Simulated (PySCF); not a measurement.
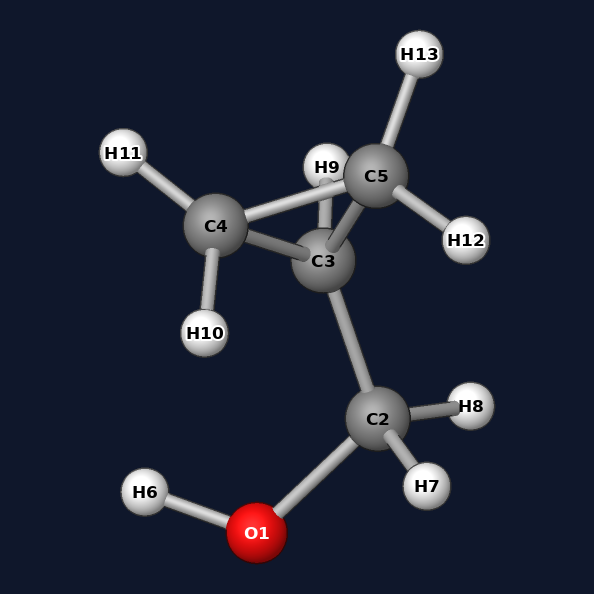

The questions are on isotropic NMR shieldings of the C atoms. Geometry: a frame of a GFN2-xTB molecular-dynamics simulation, not a minimum. Properties computed with GIAO PBE0/pcSseg-1 NMR shielding, non-relativistic, gas phase (PySCF 2.14.0).

Question: Which C atom is the most shielded (lowest chemical shift)?

Answer: C4 (178.0 ppm).

Question: Which C atom is the least shielded (highest chemical shift)?

Answer: C2 (105.3 ppm).

Question: How wide is the range of C shifts?

Answer: 72.7 ppm.

List the isotropic NMR shieldings of the C atoms.

```json
{"atom": "C2", "σ (ppm)": "105.3"}
{"atom": "C3", "σ (ppm)": "170.6"}
{"atom": "C4", "σ (ppm)": "178.0"}
{"atom": "C5", "σ (ppm)": "163.8"}
```

The PBE0/pcSseg-1 NMR shielding run behind this (13 atoms in its input) took 24 s on one thread (processor not recorded).
